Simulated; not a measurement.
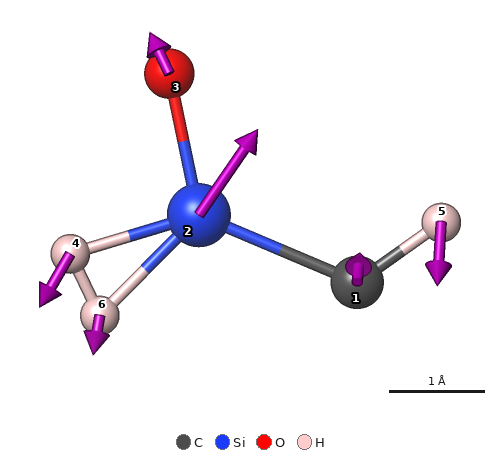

A relaxation of CH$_{3}$OSi (multiplicity 2). The starting structure is drawn; purple arrows show the displacements, at their true length. The two geometries are superimposed by the best rigid fit.

A ball-and-stick model, seen face on.

Method: UKS PBE-D4/def2-SVP. (force threshold 0.03 eV/Å; at most 250 steps)

Atoms of which element are displaced furthest, and by how much?

Answer. Silicon: up to 1.11 Å, against 0.73 Å for hydrogen.

What did the optimiser do to the structure, and how much energy did it gain?

Answer. The energy falls by 69.8 kcal/mol in 13 accepted moves (14 points after the start). The largest force component goes from 6.2 to 0.009 eV/Å. The line search rejected the trial step at point 10 of the run, counted from 0. Si2 moves most after the best rigid fit: 1.11 Å. Largest moves by element: Si 1.11 Å, H 0.73 Å, O 0.51 Å, C 0.50 Å. Among the contacts that change: Si2–H4 1.420 → 2.983 Å, Si2–H6 1.484 → 2.957 Å, C1–Si2 1.811 → 1.759 Å, H4–H6 0.737 → 0.770 Å. Bonds break, among them: Si2–H4 (1.42 → 2.98 Å), Si2–H6 (1.48 → 2.96 Å). Bond angles that change, for instance: C1–Si2–O3 124.8° → 154.2°. Among other motions, groups turn about C1–Si2 by about 175°.

Cost: the run behind this (6 atoms in its input) needed 11 s (wall time) on 2 threads of Intel Xeon 6975P-C. Command: `dft run in.yaml --threads 2 --pin off --events-out ev --progress --plain --max-ram 4352MiB`. The host was shared with other jobs. The program was a development build.
